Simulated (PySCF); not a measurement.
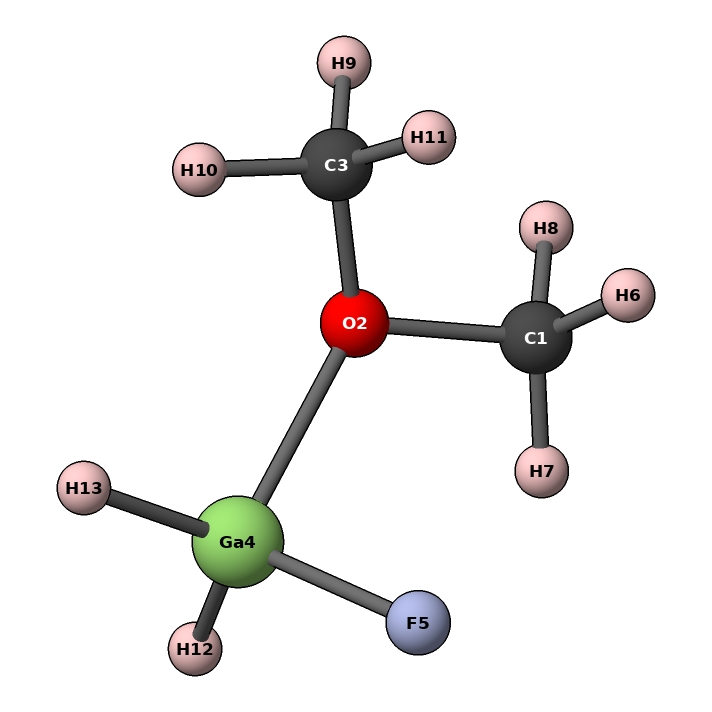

The questions are on isotropic NMR shieldings of the C atoms. Geometry: a frame of a GFN2-xTB molecular-dynamics simulation, not a minimum. Properties computed with GIAO PBE0/pcSseg-1 NMR shielding, non-relativistic, gas phase (PySCF 2.14.0).

List the isotropic NMR shieldings of the C atoms.

```tsv
atom	σ (ppm)
C1	106.6
C3	117.3
```

Cost: the PBE0/pcSseg-1 NMR shielding run behind this (13 atoms in its input) took 38 s (wall time) on one thread (processor not recorded).
